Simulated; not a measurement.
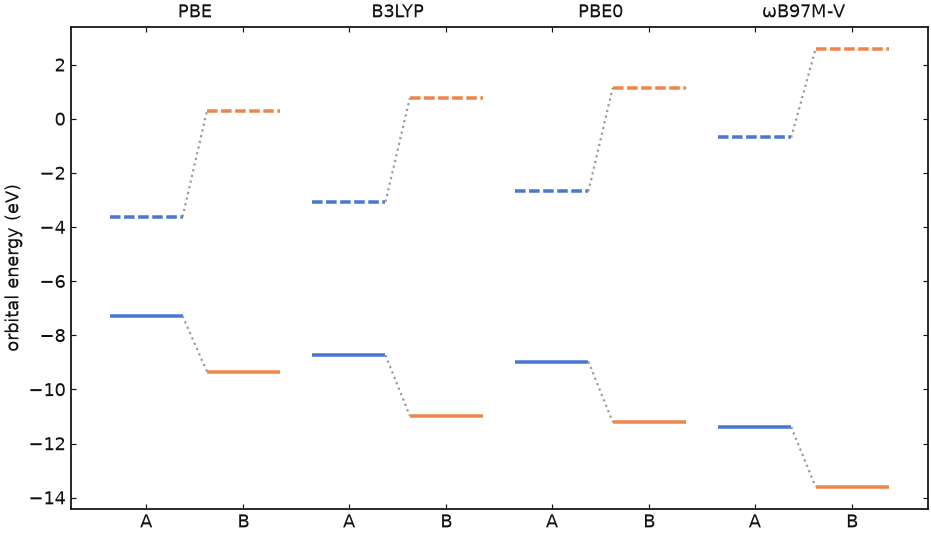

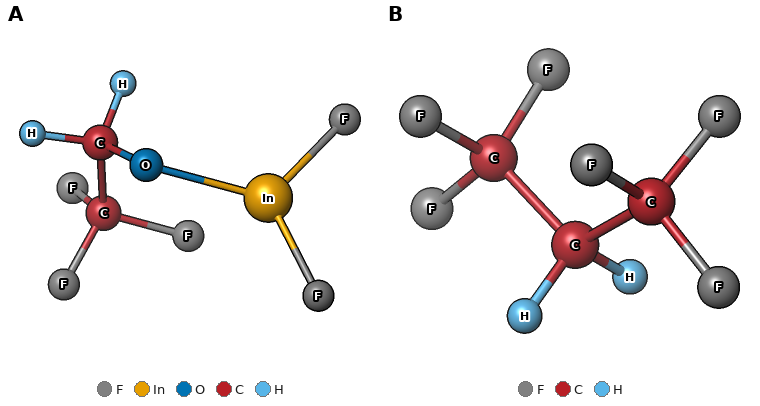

One change: A, C₂H₂F₅InO (SMILES [F][In]([F])[O]CC(F)(F)F), becomes B, C₃H₂F₆ (SMILES FC(F)(F)CC(F)(F)F). InOF₂ (bound through O) on C is replaced by CF₃ (bound through C). HOMO (solid) and LUMO (dashed) computed in def2-TZVPP at PBE0-D4/def2-TZVP geometries, both minima by their frequencies, gas phase. Empty levels above zero depend strongly on the basis.

> What does the change do to HOMO and LUMO?

PBE: the HOMO falls by 2.05 eV, the LUMO rises by 3.91 eV, and the separation goes from 3.67 to 9.63 eV. B3LYP: the HOMO falls by 2.24 eV, the LUMO rises by 3.83 eV, and the separation goes from 5.67 to 11.75 eV. PBE0: the HOMO falls by 2.24 eV, the LUMO rises by 3.83 eV, and the separation goes from 6.29 to 12.35 eV. ωB97M-V: the HOMO falls by 2.22 eV, the LUMO rises by 3.28 eV, and the separation goes from 10.70 to 16.19 eV.

> Do the functionals agree on the effect?

They agree on the direction for both levels; the HOMO shift lies between −2.24 and −2.05 eV and the LUMO shift between 3.28 and 3.91 eV, while the separations themselves differ by up to 7.0 eV between functionals.

Note: core potentials past krypton; spin-orbit coupling is left out, and with In it can shift these values; one conformer of each flexible molecule.
